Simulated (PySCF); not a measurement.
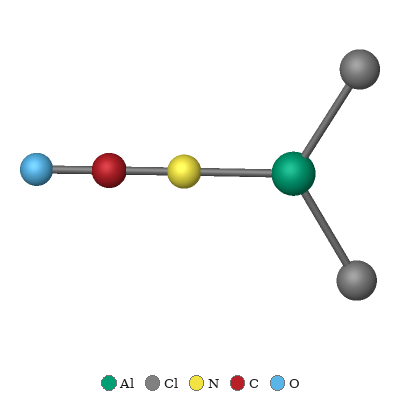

Geometry used (CAlCl₂NO, singlet).

Simulated rotational absorption lines between 18 and 26 GHz at 10 K: rigid rotor with the equilibrium constants and dipole of one optimised conformer (PBE0-D3(BJ)/def2-SVP, PySCF), commonest isotopes; no centrifugal distortion, hyperfine structure, internal rotation or nuclear-spin weights; lines within 1 MHz of each other are summed. Lines of different type are drawn apart.

> What are the rotational constants, and what kind of rotor is it?

Rotational constants A, B, C = 2.231, 1.065, 0.7208 GHz; Ray's κ = −0.54, an asymmetric top on the prolate side.

> Which dipole components drive the lines?

|μa|, |μb|, |μc| = 0.59, 0.01, 0.02 D; a-type lines carry 100 % of the intensity in this range.

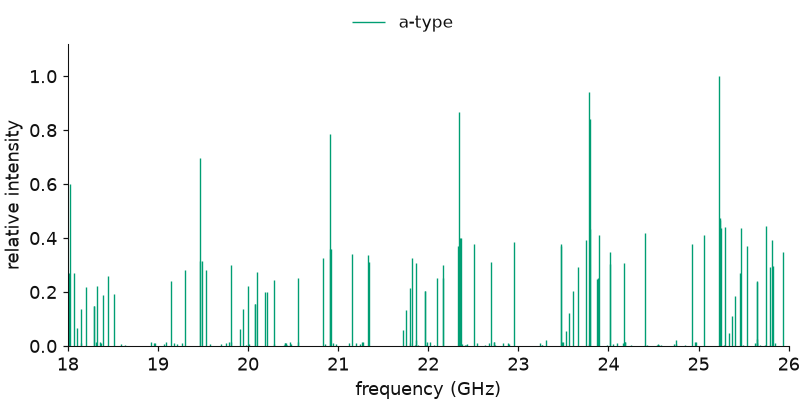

Known limits of this run: coarse grid, loose stop and no frequency check, small forces are noise and the end may be a saddle.

Timing: the PBE0-D3(BJ)/def2-SVP geometry optimisation behind this (6 atoms in its input) took 2.8 min of wall time on one thread of Arm Neoverse N1, with a peak memory of 0.38 GiB. The host was shared with other jobs.
